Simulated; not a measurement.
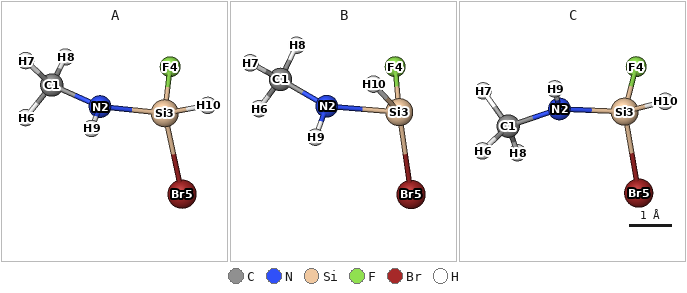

3 geometries from a converged minimum-energy path of CH₅BrFNSi, shuffled. Style: ball-and-stick. Shown from a free direction.

The calculation used RKS PBE0-D4/def2-SVP. Set-up: 7 movable images; climbing image; force threshold 0.05 eV/Å; iteration limit 60; starting path through a guess of the saddle point.

Q: Which frame is the transition state?

A: B. In order along the path, whose images run from 0 to 8: C (image 0, 0.00 eV), A (image 3, +0.05 eV), B (image 5, +2.85 eV). A hydrogen atom shifts from one atom to another. Breaking: Si3–H10 (1.48 → 1.62 at the top → 2.58 Å). Forming: N2–H10 (2.59 → 1.45 at the top → 1.02 Å).

The run took 2.4 min on 2 threads of AMD EPYC 9R45 96-Core Processor (Zen 5) (shared host), peak memory 0.34 GiB.
